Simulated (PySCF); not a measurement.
**C₇H₇NO: runs on many settings**

Which settings matter for C₇H₇NO (`O=CNC1=C[C@@H]2C=C[C@H]12`), and how do bad ones show?

Computed with PySCF 2.14.0, with density-fitted response routines of our own, on a single molecule, in the gas phase or a continuum. Atoms count from 0, in the outputs and in this text.

### Step 1. The molecule as given

16 atoms, charge 0, multiplicity 1; geometry from: GFN2-xTB.

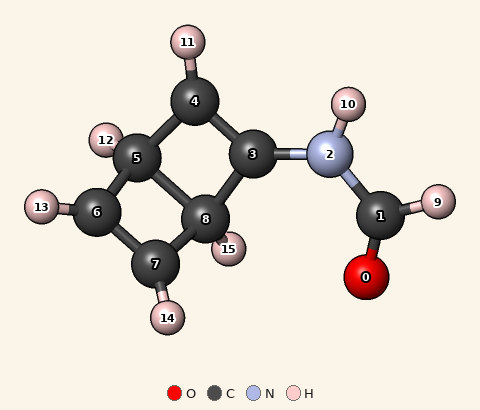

As it starts; oxygen red, carbon dark grey, nitrogen light blue, hydrogen pink, atoms numbered.

### Step 2. Nuclear shieldings: BLYP/pcSseg-1

The job: settings as JSON, then the geometry in Å.

```
{"job": {"kind": "nmr", "xc": "BLYP", "basis": "pcSseg-1", "pop": true, "scf": {"damp": 0.2}}, "charge": 0, "multiplicity": 1}
O      1.575901    -2.136972    -0.724974
C      2.248900    -1.388019    -0.069163
N      1.865828    -0.170225     0.396803
C      0.621310     0.391764     0.182458
C      0.046493     1.555460     0.500746
C     -1.286359     1.167754    -0.101284
C     -2.160841     0.341001     0.818824
C     -1.577512    -0.810773     0.505735
C     -0.609110    -0.184669    -0.473778
H      3.288209    -1.621110     0.233522
H      2.524878     0.386226     0.923211
H      0.353543     2.430504     1.039842
H     -1.750853     1.829700    -0.822065
H     -2.937848     0.639031     1.497236
H     -1.679815    -1.830638     0.822565
H     -0.530324    -0.590091    -1.473604
```

Method: GIAO BLYP/pcSseg-1 NMR shielding, non-relativistic, gas phase.

The run is started by

```sh
> OMP_NUM_THREADS=1 python probes_run.py task.json out
```

The driver reads the jobs from task.json and runs them one after another.

Standard output (excerpt; [...] marks lines left out):

```text
damping 0.20 in the first 6 cycles
final grid: 138264 points
cycle   1  E = -400.4080385409  dE =  1.647e+00  |g| = 1.053e+00  |ddm| = 3.901e+00
cycle   2  E = -399.5831326396  dE =  8.249e-01  |g| = 2.214e+00  |ddm| = 3.169e+00
cycle   3  E = -398.5181905537  dE =  1.065e+00  |g| = 3.375e+00  |ddm| = 4.070e+00
cycle   4  E = -388.1886834598  dE =  1.033e+01  |g| = 5.521e+00  |ddm| = 1.230e+01
cycle   5  E = -364.4119380546  dE =  2.378e+01  |g| = 1.035e+01  |ddm| = 1.856e+01
cycle   6  E = -223.0101074882  dE =  1.414e+02  |g| = 2.401e+01  |ddm| = 4.378e+01
cycle   7  E = -204.1441203078  dE =  1.887e+01  |g| = 1.942e+01  |ddm| = 4.491e+01
cycle   8  E = -326.3137419047  dE = -1.222e+02  |g| = 1.191e+01  |ddm| = 4.459e+01
cycle   9  E = -267.7640887009  dE =  5.855e+01  |g| = 1.425e+01  |ddm| = 4.912e+01
cycle  10  E = -392.9801830430  dE = -1.252e+02  |g| = 4.906e+00  |ddm| = 2.777e+01
[... 7 cycles left out ...]
cycle  18  E = -400.6401695390  dE = -2.246e-03  |g| = 4.512e-02  |ddm| = 1.148e-01
cycle  19  E = -400.6404763283  dE = -3.068e-04  |g| = 2.558e-02  |ddm| = 4.971e-02
cycle  20  E = -400.6406006990  dE = -1.244e-04  |g| = 1.153e-02  |ddm| = 2.683e-02
cycle  21  E = -400.6406343064  dE = -3.361e-05  |g| = 2.344e-03  |ddm| = 1.137e-02
cycle  22  E = -400.6406350489  dE = -7.424e-07  |g| = 1.486e-03  |ddm| = 3.386e-03
cycle  23  E = -400.6406355559  dE = -5.071e-07  |g| = 3.918e-04  |ddm| = 1.711e-03
cycle  24  E = -400.6406355782  dE = -2.226e-08  |g| = 2.513e-04  |ddm| = 4.881e-04
cycle  25  E = -400.6406355910  dE = -1.283e-08  |g| = 9.686e-05  |ddm| = 2.792e-04
cycle  26  E = -400.6406355926  dE = -1.594e-09  |g| = 5.250e-05  |ddm| = 1.208e-04
cycle  27  E = -400.6406355933  dE = -6.792e-10  |g| = 1.606e-05  |ddm| = 6.086e-05
converged SCF energy = -400.6406355933

GIAO shielding tensors (ppm)
atom      isotropic    diamagn.    paramagn.     s11        s22        s33       span
  0 O     -106.848     404.992    -511.840   -425.408   -216.533    321.396    746.804
  1 C       24.516     241.793    -217.277    -72.333     67.531     78.351    150.684
  2 N       87.922     328.734    -240.813    -31.496    137.989    157.272    188.768
  3 C       22.256     256.553    -234.297    -79.358     16.079    130.046    209.405
  4 C       61.850     251.030    -189.180     -7.718     48.673    144.594    152.312
  5 C      126.097     254.928    -128.831     96.693    137.477    144.120     47.427
  6 C       26.526     253.044    -226.518    -84.433     14.721    149.291    233.723
  7 C       24.707     250.186    -225.478    -86.062     11.759    148.425    234.487
  8 C      119.015     242.738    -123.722     97.800    124.914    134.332     36.532
  9 H       23.546      24.602      -1.056     19.301     23.596     27.739      8.437
 10 H       25.703      32.567      -6.864     22.668     26.655     27.785      5.117
 11 H       26.328      33.289      -6.961     24.735     26.228     28.022      3.287
 12 H       27.829      31.505      -3.677     25.723     27.033     30.729      5.006
 13 H       25.043      31.970      -6.927     23.336     25.145     26.647      3.311
 14 H       24.826      32.014      -7.188     22.525     25.886     26.067      3.542
 15 H       26.959      30.795      -3.836     24.678     27.181     29.019      4.341
```

Wall time 82 s (1 thread of Arm Neoverse V1, shared host); peak memory 0.71 GiB.

The references, computed at this level on geometries of the same kind, shield at (ppm): 1H TMS 31.80, 13C TMS 178.1, 15N NH3 265.1, 17O H2O 335.6. Their shielding less the atom's gives the shift. The references are single molecules in the gas phase, so shifts against H2O, NH3, PH3, H3PO4 or CFCl3 are not on the usual liquid scales and can be off by tens of ppm.

| atoms | environment | σ (ppm) | δ (ppm) |
| --- | --- | --- | --- |
| C3 | alkene carbon bearing nitrogen | 22.3 | 155.8 |
| C1 | amide carbonyl carbon | 24.5 | 153.5 |
| C7 | alkene CH | 24.7 | 153.3 |
| C6 | alkene CH | 26.5 | 151.5 |
| C4 | β carbon of an enol-ether or enamine type C=C | 61.8 | 116.2 |
| C8 | allylic sp3 CH | 119.0 | 59.0 |
| C5 | allylic sp3 CH | 126.1 | 52.0 |
| H9 | hydrogen on an amide carbonyl carbon | 23.55 | 8.25 |
| H14 | hydrogen on an alkene CH | 24.83 | 6.97 |
| H13 | hydrogen on an alkene CH | 25.04 | 6.76 |
| H10 | hydrogen on an amide-type nitrogen | 25.70 | 6.10 |
| H11 | hydrogen on a β carbon of an enol-ether or enamine type C=C | 26.33 | 5.47 |
| H15 | hydrogen on an allylic sp3 CH | 26.96 | 4.84 |
| H12 | hydrogen on an allylic sp3 CH | 27.83 | 3.97 |
| O0 | amide-type carbonyl oxygen | -106.8 | 442.4 |
| N2 | amide-type nitrogen | 87.9 | 177.2 |

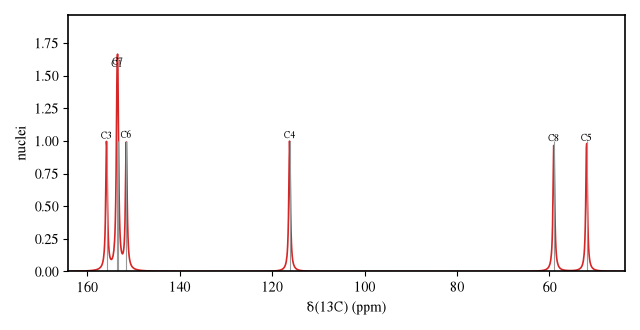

13C lines at the computed shifts, without couplings. Lines are broadened to a width of 0.42 ppm (Lorentzian).

Charges from the same density, by scheme (e):

| atoms | Mulliken | IAO | Hirshfeld | ESP fit |
| --- | --- | --- | --- | --- |
| O0 | -0.37 | -0.44 | -0.25 | -0.44 |
| C1 | 0.39 | 0.28 | 0.13 | 0.45 |
| N2 | -0.37 | -0.27 | -0.07 | -0.42 |
| C3 | 0.15 | 0.08 | 0.04 | 0.36 |
| C4 | -0.03 | -0.22 | -0.08 | -0.55 |
| C5 | -0.08 | -0.11 | -0.02 | 0.40 |
| C6 | 0.00 | -0.15 | -0.04 | -0.36 |
| C7 | 0.00 | -0.15 | -0.04 | 0.00 |
| C8 | -0.07 | -0.10 | -0.02 | -0.34 |

Mulliken charges:

O0 -0.37; C1 0.39; N2 -0.37; C3 0.15; C4 -0.03; C5 -0.08; C6 0.00; C7 0.00; C8 -0.07; H9 0.01; H10 0.16; H11 0.00; H12 0.08; H13 0.02; H14 0.02; H15 0.09

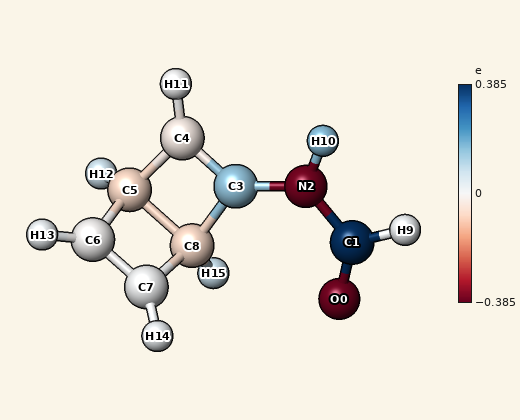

Mulliken charges, as colours on the atoms.

Mayer bond orders: O0–C1 1.97, C1–N2 1.15, N2–C3 1.04, C3–C4 1.72, C4–C5 1.00, C5–C6 0.99, C6–C7 1.79, C7–C8 1.00, C8–C3 1.01, C8–C5 0.96.

Ring of atoms C3, C4, C5, C8: NICS(0) -4.8, NICS(1) -2.0, NICS(1)zz -1.7 ppm (means of both faces).

Ring of atoms C5, C6, C7, C8: NICS(0) -0.7, NICS(1) -1.9, NICS(1)zz -1.6 ppm (means of both faces).

The fields below are evaluated on a grid from the run's orbitals.

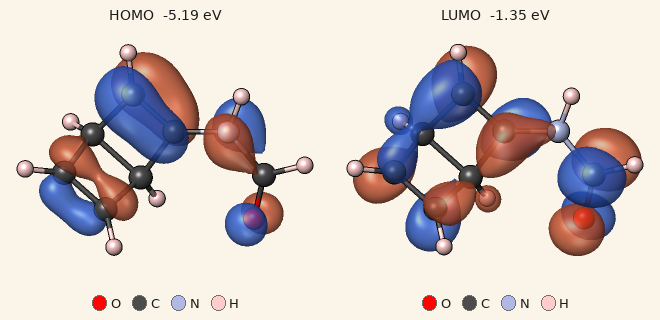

BLYP/pcSseg-1 orbitals near the gap, drawn at the value that encloses 70 % of each; the two colours are the two signs.

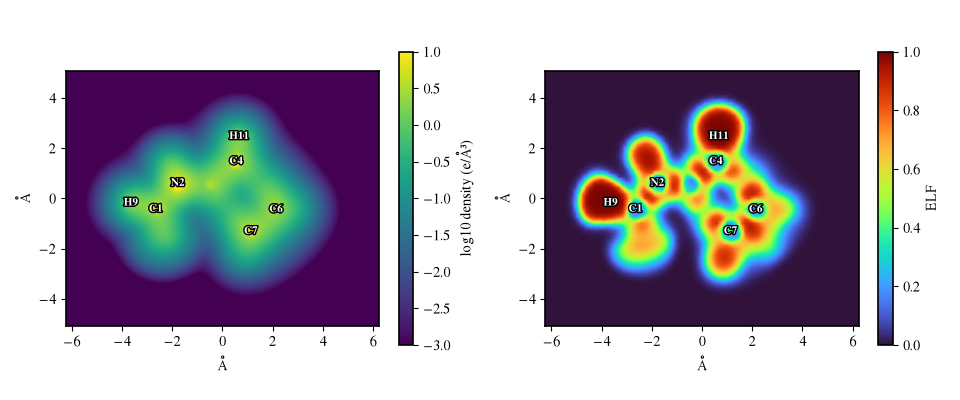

Density (left) and ELF (right) in a plane through or near 7 of the atoms.

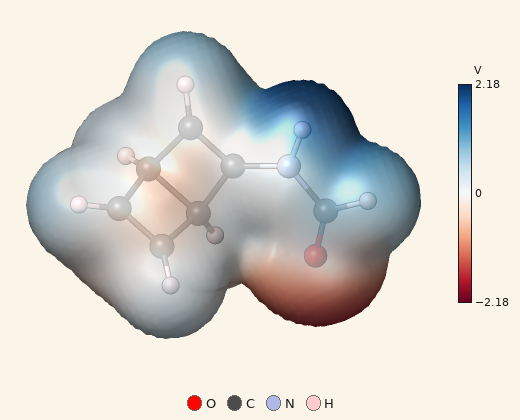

Electrostatic potential on the surface of density 0.002 e/bohr³; red is low, blue high. It runs from -1.71 V near O0 to 2.18 V near H10.

### Step 3. Shielding tensors: KT2/MINI

Same as in step 2 but for these lines:

```diff
@@ -1,2 +1,2 @@
-{"job": {"kind": "nmr", "xc": "BLYP", "basis": "pcSseg-1", "pop": true, "scf": {"damp": 0.2}}, "charge": 0, "multiplicity": 1}
+{"job": {"kind": "nmr", "xc": "KT2", "basis": "MINI", "pop": false, "grid": 0, "scf": {"diis": false, "max_cycle": 70}}, "charge": 0, "multiplicity": 1}
 O      1.575901    -2.136972    -0.724974
```

Level: GIAO KT2/MINI NMR shielding, non-relativistic, gas phase.

Standard output:

```text
final grid: 14096 points
cycle   1  E = -404.3282313377  dE =  2.089e+00  |g| = 6.419e-01  |ddm| = 6.706e+00
cycle   2  E = -403.2212232129  dE =  1.107e+00  |g| = 2.075e+00  |ddm| = 4.007e+00
cycle   3  E = -401.5819414425  dE =  1.639e+00  |g| = 2.596e+00  |ddm| = 6.499e+00
cycle   4  E = -379.2902309680  dE =  2.229e+01  |g| = 5.637e+00  |ddm| = 1.801e+01
cycle   5  E = -341.8393004206  dE =  3.745e+01  |g| = 5.135e+00  |ddm| = 3.078e+01
cycle   6  E = -330.5071521359  dE =  1.133e+01  |g| = 3.269e+00  |ddm| = 3.587e+01
cycle   7  E = -304.3029748302  dE =  2.620e+01  |g| = 3.424e+00  |ddm| = 3.898e+01
cycle   8  E = -333.1693706622  dE = -2.887e+01  |g| = 3.054e+00  |ddm| = 3.885e+01
cycle   9  E = -302.9294832637  dE =  3.024e+01  |g| = 3.475e+00  |ddm| = 3.877e+01
cycle  10  E = -333.1967044788  dE = -3.027e+01  |g| = 3.064e+00  |ddm| = 3.876e+01
[... 50 cycles left out ...]
cycle  61  E = -302.9242166475  dE =  3.027e+01  |g| = 3.479e+00  |ddm| = 3.876e+01
cycle  62  E = -333.1979027515  dE = -3.027e+01  |g| = 3.064e+00  |ddm| = 3.876e+01
cycle  63  E = -302.9242166475  dE =  3.027e+01  |g| = 3.479e+00  |ddm| = 3.876e+01
cycle  64  E = -333.1979027515  dE = -3.027e+01  |g| = 3.064e+00  |ddm| = 3.876e+01
cycle  65  E = -302.9242166475  dE =  3.027e+01  |g| = 3.479e+00  |ddm| = 3.876e+01
cycle  66  E = -333.1979027515  dE = -3.027e+01  |g| = 3.064e+00  |ddm| = 3.876e+01
cycle  67  E = -302.9242166475  dE =  3.027e+01  |g| = 3.479e+00  |ddm| = 3.876e+01
cycle  68  E = -333.1979027515  dE = -3.027e+01  |g| = 3.064e+00  |ddm| = 3.876e+01
cycle  69  E = -302.9242166475  dE =  3.027e+01  |g| = 3.479e+00  |ddm| = 3.876e+01
cycle  70  E = -333.1979027515  dE = -3.027e+01  |g| = 3.064e+00  |ddm| = 3.876e+01
SCF not converged, last energy = -333.1979027515
```

Run time: 23 s. Hardware: 1 thread of Arm Neoverse V1, shared host; peak memory 0.34 GiB.

**What went wrong.** The SCF swings between two densities 30.27 Eh apart: plain iteration without DIIS overshoots. Cure: turn DIIS on. Numbers printed on the way are no properties of the molecule.

### Step 4. Nuclear shieldings: PBE0/pcSseg-1 in acetone

Same as in step 3 but for these lines:

```diff
@@ -1,2 +1,2 @@
-{"job": {"kind": "nmr", "xc": "KT2", "basis": "MINI", "pop": false, "grid": 0, "scf": {"diis": false, "max_cycle": 70}}, "charge": 0, "multiplicity": 1}
+{"job": {"kind": "nmr", "xc": "PBE0", "basis": "pcSseg-1", "solvent": "acetone", "pop": true, "scf": {"guess": "atom"}}, "charge": 0, "multiplicity": 1}
 O      1.575901    -2.136972    -0.724974
```

Level: GIAO PBE0/pcSseg-1 NMR shielding, non-relativistic, IEF-PCM acetone.

Standard output:

```text
final grid: 138264 points
cycle   1  E = -399.9098612294  dE =  3.493e+00  |g| = 1.346e+00  |ddm| = 4.056e+00
cycle   2  E = -399.6951008013  dE =  2.148e-01  |g| = 1.694e+00  |ddm| = 2.684e+00
cycle   3  E = -400.3115202447  dE = -6.164e-01  |g| = 3.078e-01  |ddm| = 1.750e+00
cycle   4  E = -400.3281457788  dE = -1.663e-02  |g| = 9.751e-02  |ddm| = 2.481e-01
cycle   5  E = -400.3298492214  dE = -1.703e-03  |g| = 2.757e-02  |ddm| = 8.846e-02
cycle   6  E = -400.3300121758  dE = -1.630e-04  |g| = 6.329e-03  |ddm| = 2.564e-02
cycle   7  E = -400.3300198689  dE = -7.693e-06  |g| = 2.541e-03  |ddm| = 6.383e-03
cycle   8  E = -400.3300213717  dE = -1.503e-06  |g| = 5.225e-04  |ddm| = 2.465e-03
cycle   9  E = -400.3300214307  dE = -5.908e-08  |g| = 1.927e-04  |ddm| = 5.901e-04
cycle  10  E = -400.3300214395  dE = -8.728e-09  |g| = 4.601e-05  |ddm| = 1.980e-04
cycle  11  E = -400.3300214399  dE = -4.321e-10  |g| = 2.180e-05  |ddm| = 5.575e-05
converged SCF energy = -400.3300214399

GIAO shielding tensors (ppm)
atom      isotropic    diamagn.    paramagn.     s11        s22        s33       span
  0 O      -61.896     404.893    -466.789   -369.410   -175.836    359.556    728.966
  1 C       24.135     240.869    -216.733    -67.692     47.017     93.082    160.774
  2 N       99.277     330.812    -231.536    -25.827    160.197    163.461    189.288
  3 C       29.857     254.506    -224.649    -77.323     26.570    140.324    217.647
  4 C       68.071     251.178    -183.108     -6.527     56.175    154.564    161.091
  5 C      138.118     255.153    -117.035    110.917    148.476    154.962     44.044
  6 C       31.093     255.229    -224.136    -85.491     19.111    159.657    245.149
  7 C       32.158     251.921    -219.762    -83.631     20.787    159.319    242.950
  8 C      131.773     242.974    -111.201    111.883    136.821    146.616     34.733
  9 H       23.399      23.967      -0.568     19.211     23.759     27.228      8.017
 10 H       24.360      31.460      -7.100     20.600     24.969     27.511      6.911
 11 H       25.916      32.616      -6.699     23.930     25.609     28.210      4.279
 12 H       27.611      31.603      -3.992     25.234     26.382     31.218      5.985
 13 H       24.574      31.728      -7.154     22.867     24.627     26.226      3.359
 14 H       24.516      31.465      -6.949     22.307     25.604     25.637      3.330
 15 H       26.983      30.399      -3.416     24.362     27.033     29.555      5.193
```

It took 36 s on 1 thread of Arm Neoverse V1, shared host; peak memory 1 GiB.

In short: δ C1 163.7, C3 158.0, C6 156.7, C7 155.7, H9 8.29, H10 7.33 ppm.

[end of part 1 of 2]
